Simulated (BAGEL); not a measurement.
# GaH5N2 (SMILES [NH2][GaH][NH2]) at RI-MP2/cc-pVDZ (density fitting with qzvpp-jkfit)

What is the energy change on altering one bond length of GaH5N2 at RI-MP2/cc-pVDZ (density fitting with qzvpp-jkfit)? 

The calculation is run with BAGEL 1.2.2.

## (1) Starting point

The species is GaH5N2 (8 atoms), typed as a singlet with charge 0. As SMILES, `[NH2][GaH][NH2]`. The shape comes from GFN2-xTB, which is rough for such elements, and wasn't checked as a minimum.

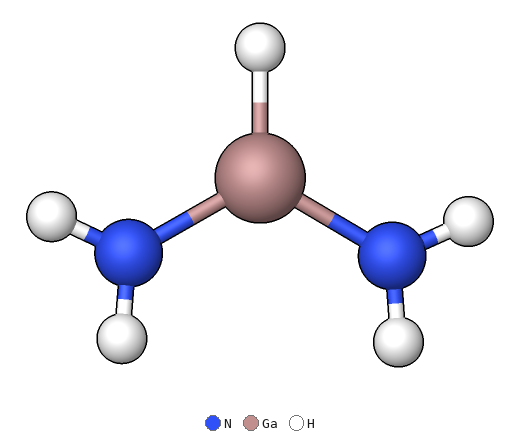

Viewed from a chosen angle; nitrogen blue, gallium pink, hydrogen white.

## (2) The energy at RI-MP2/cc-pVDZ (density fitting with qzvpp-jkfit)

Input file job.json:

```json
{ "bagel": [

{
  "title": "molecule",
  "basis": "cc-pvdz.json",
  "df_basis": "qzvpp-jkfit",
  "angstrom": true,
  "geometry": [
    { "atom": "N", "xyz": [      -1.043940,       0.746110,      -0.938550 ] },
    { "atom": "Ga", "xyz": [       0.184730,       0.485350,       0.361080 ] },
    { "atom": "N", "xyz": [       0.902200,      -1.153010,       0.616490 ] },
    { "atom": "H", "xyz": [      -1.438070,       0.012390,      -1.514320 ] },
    { "atom": "H", "xyz": [      -1.543920,       1.608730,      -1.108280 ] },
    { "atom": "H", "xyz": [       0.632430,       1.656600,       1.234510 ] },
    { "atom": "H", "xyz": [       1.621420,      -1.384950,       1.288440 ] },
    { "atom": "H", "xyz": [       0.685160,      -1.971220,       0.060630 ] }
  ]
},

{
  "title": "hf"
},

{
  "title": "mp2",
  "ncore": 11
}

]}
```

The basis set cc-pVDZ is read from a file made from the Basis Set Exchange's data (not shown).

The run is started by

```sh
BAGEL_NUM_THREADS=1 BAGEL job.json > job.out
```

The program printed:

```text
* using 1 threads per process

  ===============================================================
  ===============================================================

  *** Geometry ***

  { "atom" : "N", "xyz" : [     -1.972761,      1.409944,     -1.773602 ] },
  { "atom" : "Ga", "xyz" : [      0.349089,      0.917179,      0.682342 ] },
  { "atom" : "N", "xyz" : [      1.704911,     -2.178873,      1.164997 ] },
  { "atom" : "H", "xyz" : [     -2.717558,      0.023414,     -2.861650 ] },
  { "atom" : "H", "xyz" : [     -2.917586,      3.040059,     -2.094346 ] },
  { "atom" : "H", "xyz" : [      1.195119,      3.130520,      2.332886 ] },
  { "atom" : "H", "xyz" : [      3.064040,     -2.617176,      2.434799 ] },
  { "atom" : "H", "xyz" : [      1.294765,     -3.725066,      0.114574 ] },

  Number of auxiliary basis functions:      510

  Since a DF basis is specified, we compute 2- and 3-index integrals:
    o Being stored without compression. Storage requirement is 0.026 GB

  Number of basis functions:       80
  Number of electrons      :       50

    * METHOD: MOLECULE                             0.22

  *** RHF ***

  === Nuclear Repulsion ===
   195.0308210742

      * DIIS with orbital gradients will be used.

  === RHF iteration (cc-pvdz.json) ===
      0      -2034.70759449          0.02363507           0.06
      1      -2034.93333148          0.01607676           0.06
      2      -2035.05777630          0.00147914           0.06
      3      -2035.05933676          0.00020867           0.06
      4      -2035.05936501          0.00004413           0.06
      5      -2035.05936640          0.00001034           0.06
      6      -2035.05936648          0.00000207           0.06
      7      -2035.05936649          0.00000052           0.06
      8      -2035.05936649          0.00000011           0.06
      9      -2035.05936649          0.00000004           0.06
     10      -2035.05936649          0.00000002           0.06
     11      -2035.05936649          0.00000000           0.06
    * SCF iteration converged.

    * Permanent dipole moment:
           (    0.141567,     0.294200,     0.177703) a.u.

    * METHOD: HF                                   0.85

  *** RHF ***

  === Nuclear Repulsion ===
   195.0308210742

      * DIIS with orbital gradients will be used.

  === RHF iteration (cc-pvdz.json) ===
      0      -2035.05936649          0.00000000           0.06
    * SCF iteration converged.

    * Permanent dipole moment:
           (    0.141567,     0.294200,     0.177703) a.u.

  === DF-MP2 calculation ===

    * freezing 11 orbitals
    * 3-index integral transformation done
    * assembly done

      MP2 correlation energy:   -0.4382275580      0.03

      MP2 total energy:       -2035.4975940451

    * METHOD: MP2                                  0.16

  ===============================================================
```

Wall time 1.4 s (1 thread of Arm Neoverse V2, shared host); peak memory 0.12 GiB.

## (3) The distorted shape, same level

Input file job.json:

```json
{ "bagel" : [

{
  "title" : "molecule",
  "basis" : "cc-pvdz.json",
  "df_basis" : "qzvpp-jkfit",
  "angstrom" : "true",
  "geometry" : [
    { "atom" : "N", "xyz" : [      -0.643953,       0.056009,      -0.802765 ] },
    { "atom" : "Ga", "xyz" : [       0.584717,      -0.204751,       0.496865 ] },
    { "atom" : "N", "xyz" : [       1.302187,      -1.843111,       0.752275 ] },
    { "atom" : "H", "xyz" : [      -1.038083,      -0.677711,      -1.378535 ] },
    { "atom" : "H", "xyz" : [      -1.543920,       1.608730,      -1.108280 ] },
    { "atom" : "H", "xyz" : [       1.032417,       0.966499,       1.370295 ] },
    { "atom" : "H", "xyz" : [       2.021407,      -2.075051,       1.424225 ] },
    { "atom" : "H", "xyz" : [       1.085147,      -2.661321,       0.196415 ] }
  ]
},

{ "title" : "hf" },

{ "title" : "mp2", "ncore" : 11 }

]}
```

The basis set cc-pVDZ is read from a file made from the Basis Set Exchange's data (not shown).

The run is started by

```sh
BAGEL_NUM_THREADS=1 BAGEL job.json > job.out
```

The program printed:

```text
* using 1 threads per process

  ===============================================================
  ===============================================================

  *** Geometry ***

  { "atom" : "N", "xyz" : [     -1.216895,      0.105842,     -1.517006 ] },
  { "atom" : "Ga", "xyz" : [      1.104955,     -0.386923,      0.938939 ] },
  { "atom" : "N", "xyz" : [      2.460777,     -3.482975,      1.421594 ] },
  { "atom" : "H", "xyz" : [     -1.961693,     -1.280688,     -2.605054 ] },
  { "atom" : "H", "xyz" : [     -2.917586,      3.040059,     -2.094346 ] },
  { "atom" : "H", "xyz" : [      1.950985,      1.826418,      2.589482 ] },
  { "atom" : "H", "xyz" : [      3.819906,     -3.921278,      2.691395 ] },
  { "atom" : "H", "xyz" : [      2.050631,     -5.029168,      0.371171 ] },

  Number of auxiliary basis functions:      510

  Since a DF basis is specified, we compute 2- and 3-index integrals:
    o Being stored without compression. Storage requirement is 0.026 GB

  Number of basis functions:       80
  Number of electrons      :       50

    * METHOD: MOLECULE                             0.23

  *** RHF ***

  === Nuclear Repulsion ===
   191.7173358569

      * DIIS with orbital gradients will be used.

  === RHF iteration (cc-pvdz.json) ===
      0      -2034.44998217          0.02536599           0.06
      1      -2034.62360496          0.02267183           0.06
      2      -2034.88441297          0.00244307           0.06
      3      -2034.88797799          0.00127099           0.06
      4      -2034.88913737          0.00027053           0.06
      5      -2034.88922189          0.00007475           0.06
      6      -2034.88923257          0.00002186           0.06
      7      -2034.88923347          0.00000680           0.06
      8      -2034.88923357          0.00000418           0.06
      9      -2034.88923362          0.00000279           0.06
     10      -2034.88923365          0.00000162           0.06
     11      -2034.88923366          0.00000078           0.06
     12      -2034.88923366          0.00000034           0.06
     13      -2034.88923366          0.00000012           0.06
     14      -2034.88923366          0.00000004           0.06
     15      -2034.88923366          0.00000002           0.06
     16      -2034.88923366          0.00000001           0.06
     17      -2034.88923366          0.00000001           0.06
    * SCF iteration converged.

    * Permanent dipole moment:
           (    0.047936,     0.424007,     0.118004) a.u.

    * METHOD: HF                                   1.19

  *** RHF ***

  === Nuclear Repulsion ===
   191.7173358569

      * DIIS with orbital gradients will be used.

  === RHF iteration (cc-pvdz.json) ===
      0      -2034.88923366          0.00000000           0.06
    * SCF iteration converged.

    * Permanent dipole moment:
           (    0.047936,     0.424007,     0.118004) a.u.

  === DF-MP2 calculation ===

    * freezing 11 orbitals
    * 3-index integral transformation done
    * assembly done

      MP2 correlation energy:   -0.4588786342      0.03

      MP2 total energy:       -2035.3481122938

    * METHOD: MP2                                  0.16

  ===============================================================
```

Run time: 1.8 s. Hardware: 1 thread of Arm Neoverse V2, shared host; peak memory 0.12 GiB.

## (4) Summary of results

Level: RI-MP2/cc-pVDZ (density fitting with qzvpp-jkfit), 11 core orbitals frozen.

| quantity | value |
| --- | --- |
| first shape: total energy | -2035.49759 Eh |
| first shape: correlation energy (11 core orbitals frozen) | -438.2 mEh |
| distorted shape: total energy | -2035.34811 Eh |
| distorted shape: correlation energy (11 core orbitals frozen) | -458.9 mEh |
| energy change with the N1–H5 bond stretched from 1.011 to 1.821 Å | 4.068 eV |

**Reading.** One bond (distorted shape) is far stretched, which a spin-restricted single reference describes badly; perturbation theory on it can break down and give far too much correlation. With the N1–H5 bond stretched from 1.011 to 1.821 Å the energy rises by 4.07 eV (392 kJ/mol). The first shape isn't relaxed at this level, so the change isn't measured from a minimum. A restricted reference can't describe the breaking bond well at this length.
